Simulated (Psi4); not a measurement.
# CAM-B3LYP/aug-cc-pVDZ run of CH2ClN (SMILES [H]/N=C/Cl)

What is the vertical electron affinity of CH2ClN at CAM-B3LYP/aug-cc-pVDZ? 

Program for the calculation: Psi4 1.11.

1 further run of the same task is left out (set aside as unsound or not needed).

### Step 1. The structure to begin with

CH2ClN has 5 atoms, charge 0, and is taken as a singlet. SMILES: `[H]/N=C/Cl`. The shape is that of a PBE0-D4/def2-TZVP optimisation.

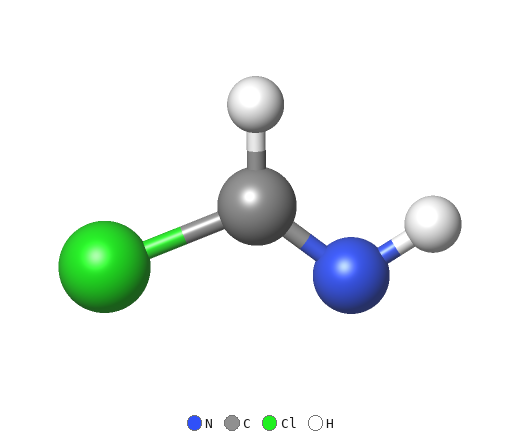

The structure, seen from a chosen angle (nitrogen blue, carbon grey, chlorine green, hydrogen white).

### Step 2. A single-point energy at CAM-B3LYP/aug-cc-pVDZ

ch2cln.dat reads:

```
memory 1600 MB

molecule molecule1 {
  0 1
  N     -0.754800    -0.588400    -0.272200
  C      0.240900     0.066200     0.096600
  Cl     1.513100    -0.680300     0.999000
  H     -1.400600     0.006400    -0.789200
  H      0.451300     1.122600    -0.075600
  symmetry c1
}

set puream true
set e_convergence 1e-09
set d_convergence 1e-08
set scf_type pk
set dft_radial_points 99
set dft_spherical_points 590

e, wfn = energy('cam-b3lyp/aug-cc-pVDZ', return_wfn=True)
oeprop(wfn, 'MULLIKEN_CHARGES', 'MAYER_INDICES', 'QUADRUPOLE')
```

Launch:

```
$ psi4 -i ch2cln.dat -o ch2cln.out -n 1
```

ch2cln.out:

```text
[...]
  Running in c1 symmetry.
[...]
  Nuclear repulsion =   89.884976233835403
[...]
  Multiplicity = 1
[...]
  Nalpha       = 16
  Nbeta        = 16
[...]
    Number of basis functions: 91
[...]
   @RKS iter   1:  -554.01876466096883   -2.01159e-01   7.25125e-03 ADIIS/DIIS
[...]
   @RKS iter  12:  -554.22312124244809   -1.59162e-12   1.80355e-09 DIIS
[...]
    Orbital Energies [Eh]
    ---------------------
    Doubly Occupied:
       1A   -101.634203     2A    -14.426842     3A    -10.378681
       4A     -9.553022     5A     -7.316159     6A     -7.307371
       7A     -7.306258     8A     -1.044536     9A     -0.936705
      10A     -0.690536    11A     -0.622120    12A     -0.520460
      13A     -0.475079    14A     -0.394720    15A     -0.373771
      16A     -0.371085
[...]
  @RKS Final Energy:  -554.22312124244809
   => Energetics <=
    Nuclear Repulsion Energy =             89.8849762338354026
    One-Electron Energy =                -940.0627422097236376
    Two-Electron Energy =                 327.0631862586687362
    DFT Exchange-Correlation Energy =     -31.1085415252287234
    Empirical Dispersion Energy =           0.0000000000000000
    VV10 Nonlocal Energy =                  0.0000000000000000
    Total Energy =                       -554.2231212424480873
[...]
 Multipole Moments:
 ------------------------------------------------------------------------------------
     Multipole            Electronic (a.u.)      Nuclear  (a.u.)        Total (a.u.)
 ------------------------------------------------------------------------------------
 L = 1.  Multiply by 2.5417464519 to convert [e a0] to [Debye]
 Dipole X            :          2.7837054           -2.9453141           -0.1616086
 Dipole Y            :         -1.1923843            2.1399608            0.9475765
 Dipole Z            :          1.8544798           -2.2014770           -0.3469972
 Magnitude           :                                                    1.0219715
 L = 2.  Multiply by 1.3450342976 to convert [e a0^2] to [Debye ang]
 Quadrupole XX       :       -131.5457261          113.5677509          -17.9779753
 Quadrupole XY       :         14.0247748          -16.3903515           -2.3655768
[...]
  Mulliken Charges: (a.u.)
   Center  Symbol    Alpha    Beta     Spin     Total
       1     N     3.57434  3.57434  0.00000 -0.14868
       2     C     2.78609  2.78609  0.00000  0.42782
       3    CL     8.52367  8.52367  0.00000 -0.04733
       4     H     0.50521  0.50521  0.00000 -0.01043
       5     H     0.61069  0.61069  0.00000 -0.22138
   Total alpha = 16.00000, Total beta = 16.00000, Total charge = -0.00000
  Mayer Bond Indices:
[...]
```

It took 27 s on 1 thread of Intel Xeon Platinum 8259CL at 2.50GHz (Skylake/Cascade Lake), shared host; peak memory 0.88 GiB.

### Step 3. The doublet anion at the same level

job.py reads:

```python
import psi4

psi4.set_memory(1600000000)
psi4.set_num_threads(1)
psi4.set_output_file('ch2cln.out', False)

m = psi4.geometry("""
-1 2
N     -1.42636528    -1.11191485    -0.51438345
C      0.45523502     0.12509987     0.18254754
Cl     2.85934460    -1.28558068     1.88783640
H     -2.64675041     0.01209425    -1.49137186
H      0.85283340     2.12140655    -0.14286330
units au
symmetry c1
no_reorient
no_com
""")

options = {'basis': 'aug-cc-pVDZ', 'reference': 'uks', 'puream': True, 'e_convergence': 1e-09, 'd_convergence': 1e-08, 'scf_type': 'pk', 'dft_radial_points': 99, 'dft_spherical_points': 590, 'maxiter': 200}
psi4.set_options(options)

result, w = psi4.energy("cam-b3lyp", return_wfn=True)
psi4.oeprop(w, "MAYER_INDICES", "MULLIKEN_CHARGES", "LOWDIN_CHARGES", title="CAM-B3LYP")
print(f'cam-b3lyp energy: {result:.10f} Eh')
for k, v in sorted(psi4.core.scalar_variables().items()):
    print(f'{k:45s} {v:18.10f}')
```

Launch:

```
$ python job.py
```

ch2cln.out (excerpt; [...] marks lines left out):

```text
[...]
  Running in c1 symmetry.
[...]
  Nuclear repulsion =   89.884976237055739
[...]
  Multiplicity = 2
[...]
  Nalpha       = 17
  Nbeta        = 16
[...]
    Number of basis functions: 91
[...]
   @UKS iter   1:  -553.76252298704264    5.50822e-02   9.79892e-03 DIIS/ADIIS
[...]
   @UKS iter  25:  -554.17890282001338    7.42375e-11   7.90587e-09 DIIS
[...]
   @S^2 Observed:                7.539006805E-01
[...]
  @UKS Final Energy:  -554.17890282001338
   => Energetics <=
    Nuclear Repulsion Energy =             89.8849762370557386
    One-Electron Energy =                -947.7498405255939815
    Two-Electron Energy =                 334.9583883859134517
    DFT Exchange-Correlation Energy =     -31.2724269173886995
    Empirical Dispersion Energy =           0.0000000000000000
    VV10 Nonlocal Energy =                  0.0000000000000000
    Total Energy =                       -554.1789028200134908
[...]
 Multipole Moments:
 ------------------------------------------------------------------------------------
     Multipole            Electronic (a.u.)      Nuclear  (a.u.)        Total (a.u.)
 ------------------------------------------------------------------------------------
 L = 1.  Multiply by 2.5417464519 to convert [e a0] to [Debye]
 Dipole X            :        -40.1114172           39.5617943           -0.5496229
 Dipole Y            :         27.9887770          -26.7541755            1.2346015
 Dipole Z            :        -28.5584299           27.9535847           -0.6048451
 Magnitude           :                                                    1.4805957
[...]
  Mulliken Charges: (a.u.)
   Center  Symbol    Alpha    Beta     Spin     Total
       1     N     3.85667  3.47125  0.38542 -0.32792
       2     C     3.27301  2.60436  0.66865  0.12263
       3    CL     8.61470  8.62632 -0.01162 -0.24101
       4     H     0.55664  0.57093 -0.01429 -0.12757
       5     H     0.69899  0.72714 -0.02816 -0.42613
   Total alpha = 17.00000, Total beta = 16.00000, Total charge = -1.00000
  Lowdin Charges: (a.u.)
   Center  Symbol    Alpha    Beta     Spin     Total
       1     N     3.74634  3.38016  0.36618 -0.12650
[...]
```

On the terminal:

```text
cam-b3lyp energy: -554.1789028200 Eh
CURRENT ENERGY                                   -554.1789028200
CURRENT REFERENCE ENERGY                         -554.1789028200
DD SOLVATION ENERGY                                 0.0000000000
DFT FUNCTIONAL TOTAL ENERGY                      -554.1789028200
DFT TOTAL ENERGY                                 -554.1789028200
DFT VV10 ENERGY                                     0.0000000000
DFT XC ENERGY                                     -31.2724269174
GRID ELECTRONS ALPHA                               16.9999994031
GRID ELECTRONS BETA                                16.0000001199
GRID ELECTRONS TOTAL                               32.9999995230
NUCLEAR REPULSION ENERGY                           89.8849762371
ONE-ELECTRON ENERGY                              -947.7498405256
PCM POLARIZATION ENERGY                             0.0000000000
PE ENERGY                                           0.0000000000
SCF ITERATION ENERGY                             -554.1789028200
SCF ITERATIONS                                     25.0000000000
SCF TOTAL ENERGY                                 -554.1789028200
TWO-ELECTRON ENERGY                               334.9583883859
XC GRID RADIAL POINTS                              99.0000000000
XC GRID SPHERICAL POINTS                          590.0000000000
XC GRID TOTAL POINTS                           282690.0000000000
```

Run time: 66 s. Hardware: 1 thread of Intel Xeon Platinum 8259CL at 2.50GHz (Skylake/Cascade Lake), shared host; peak memory 0.87 GiB.

### Step 4. Results

Level: CAM-B3LYP/aug-cc-pVDZ.

```
                                         quantity          value
                     singlet CH2ClN: total energy  -554.22312 Eh
                    singlet CH2ClN: dipole moment         2.60 D
                      singlet CH2ClN: HOMO energy      -10.10 eV
                      singlet CH2ClN: LUMO energy        0.17 eV
                    singlet CH2ClN: HOMO–LUMO gap       10.27 eV
                      doublet anion: total energy  -554.17890 Eh
doublet anion: HOMO energy (highest over α and β)        2.06 eV
 doublet anion: LUMO energy (lowest over α and β)        3.67 eV
                              doublet anion: ⟨S²⟩          0.754
vertical electron affinity (to the doublet anion)      -1.203 eV
```

**Reading.** The anion lies 1.20 eV (28 kcal/mol) above the neutral: the electron isn't bound at this level, and such a value depends on the basis. Mulliken charges (singlet CH2ClN) run from -0.22 on H5 to +0.43 on C2; in a basis this large or diffuse they mean little. The HOMO (doublet anion) lies at positive energy, 2.06 eV; only total energies tell whether the electron is bound.
